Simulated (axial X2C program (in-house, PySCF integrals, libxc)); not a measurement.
Relativistic diatomic calculation, with input and output: McC⁺

System: McC⁺, single determinant with Ω = 2.
Method: PBE0, two-component X2C with atomic mean-field Coulomb and Gaunt terms, Mc dyall-cv3z, C dyall-v3z (cores contracted) (axial X2C program (in-house, PySCF integrals, libxc)).

Input:
```
{"zs": [115, 6], "q": 1, "bas": ["dyall-cv3z", "dyall-v3z"], "levels": ["PBE0", "HF", "B3LYP"], "cc": true, "r0": 2.29, "thr": -1.0, "nmax": 90, "npts": 10, "nst": 2, "ntry": 6}
```

The line is the task of a batch: nuclear charges, charge, bases, the levels to run, a first guess of the distance and further settings. This report covers PBE0 with spin-orbit coupling. The log is that of the reference distance 3.181 Å, started from orbitals converged before.

Hardware: 1 thread of Arm Neoverse N1, 16 GiB of memory available, shared host.

The run was one of a batch that the task file lists, launched with:
```bash
python <driver script> task.json out
```

Output:
```
two-component X2C + atomic mean field  PBE0
basis functions 224  fitting functions 1163  grid points 5085
iter        total energy     max residual
   1     -50908.184033674     2.21e-05
   2     -50908.184033686     1.41e-05
   3     -50908.184033690     1.13e-05
   4     -50908.184033693     6.49e-06
   5     -50908.184033694     5.68e-07
converged
one-electron -68302.23680184  Coulomb 18117.98198569  exact exchange -187.99081480  xc functional -581.94412490  nuclear repulsion 114.78537426  atomic mean-field constant -68.77965211
```

The points of the curve:

```
R (Å)    E (hartree)  dipole (D; origin at the first atom, positive when the second is positive)  highest filled (eV)  lowest empty (eV)
2.157  −50908.147830                                                                        0.69               −12.88             −10.26
2.252  −50908.157557                                                                        0.93               −12.87             −10.25
2.371  −50908.166448                                                                        1.18               −12.87             −10.19
2.489  −50908.172821                                                                        1.37               −12.87             −10.08
2.631  −50908.178060                                                                        1.50               −12.87              −9.90
2.768  −50908.181210                                                                        1.54               −12.83              −9.70
2.895  −50908.182925                                                                        1.54               −12.76              −9.51
2.990  −50908.183632                                                                        1.51               −12.67              −9.36
3.086  −50908.183970                                                                        1.46               −12.52              −9.22
3.181  −50908.184034                                                                        1.41               −12.37              −9.08
3.292  −50908.183861                                                                        1.35               −12.21              −8.92
3.404  −50908.183511                                                                        1.27               −12.06              −8.77
3.547  −50908.182912                                                                        1.18               −11.87              −8.59
3.722  −50908.182086                                                                        1.06               −11.65              −8.37
3.976  −50908.180903                                                                        0.90               −11.37              −8.09
```

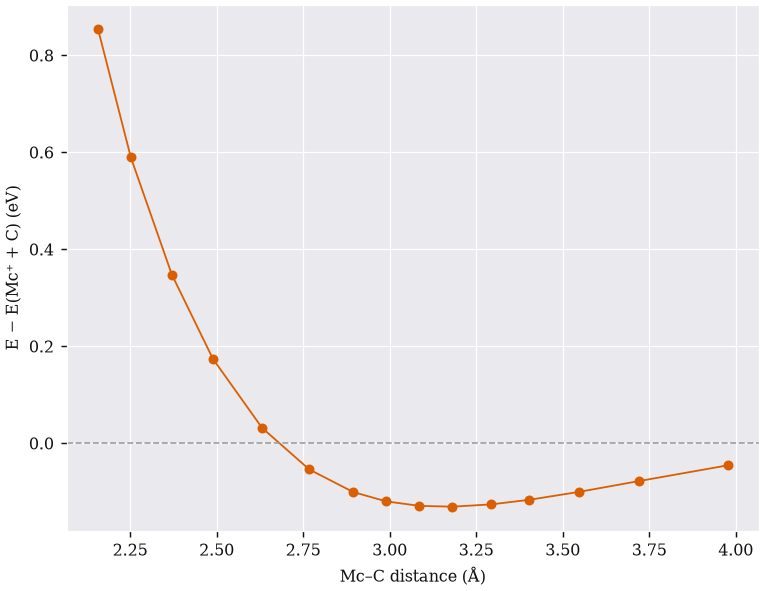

Energy at 15 bond lengths, for one set of occupations held fixed; the line joins the points. A polynomial of degree 6 through 9 points gives rₑ = 3.159 Å, ωₑ = 122.7 cm⁻¹, ωₑxₑ = 2.2 cm⁻¹ and Bₑ = 0.1466 cm⁻¹. The minimum lies 0.13 eV below Mc⁺ + C, each computed as one determinant at the same level.

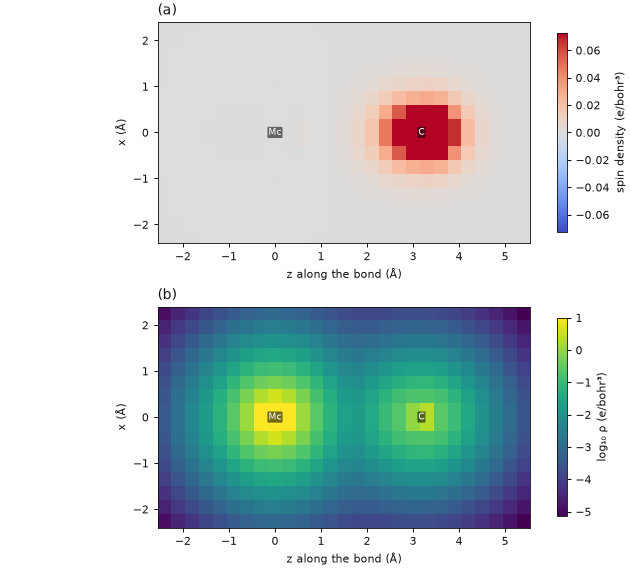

(a) spin density; (b) electron density on a logarithmic scale, in a plane that holds the axis, at 3.18 Å, on points 0.3 Å apart (one half computed, the other mirrored); the structure near the nuclei is finer than these points.

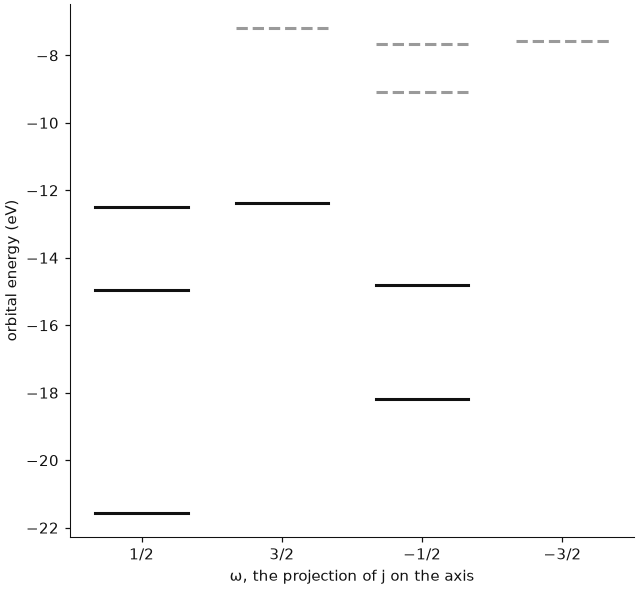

Orbital energies near the frontier at 3.18 Å, filled (solid) and empty (dashed). The highest filled spinor (3/2; 99 % C p) lies at −12.37 eV, the lowest empty one (−1/2; 97 % C p) at −9.08 eV.

Key numbers:

```tsv
quantity	value
outcome	converged
bond length rₑ	3.159 Å
ωₑ	122.7 cm⁻¹
energy at the minimum	−50908.18404 hartree
depth below the fragments	0.13 eV
wall time	30 s
peak memory	0.62 GiB
```
